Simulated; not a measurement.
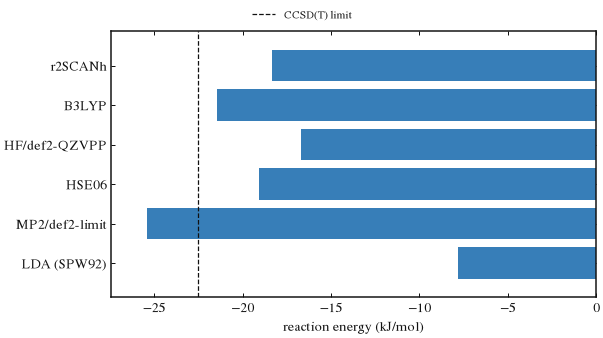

Electronic reaction energy of C₅H₁₀S (CC1CCCS1) + BSnNH₄ ([BH]1[NH][SnH2]1) → CH₆BNSn ([CH3][SnH]1[BH][NH]1) + C₄H₈S (C1CCSC1) (SMILES in brackets) at several levels (functionals in def2-TZVPP unless a basis is named), isolated molecules at PBE0-D4 triple-zeta geometries, minima by their frequencies, no zero-point or thermal terms. The line is frozen-core CCSD(T) at the basis limit (MP2 extrapolated from triple and quadruple zeta, plus CCSD(T) less MP2 in a smaller set). Core potentials past Kr.

Question: What do zero-point energy and temperature add?

Answer: Zero-point change 4.2 kJ/mol; at 298.15 K and 1 bar the CCSD(T) limit plus thermal terms gives an enthalpy of reaction of −16.9 and a free energy of −20.5 kJ/mol (harmonic PBE0-D4 modes, ideal gas).

Question: Give the values.

Answer:
| level | kJ/mol | less CCSD(T) limit |
| --- | --- | --- |
| r2SCANh | −18.3 | 4.2 |
| B3LYP | −21.4 | 1.1 |
| HF/def2-QZVPP | −16.7 | 5.8 |
| HSE06 | −19.1 | 3.4 |
| MP2/def2-limit | −25.4 | −2.9 |
| LDA (SPW92) | −7.8 | 14.7 |
| CCSD(T) limit | −22.5 | 0.0 |

Caveats: outer-core shells are correlated without core-valence functions, which makes the correlated values less sure; spin-orbit coupling is left out, and with Sn it can shift these values; one conformer of each flexible molecule.
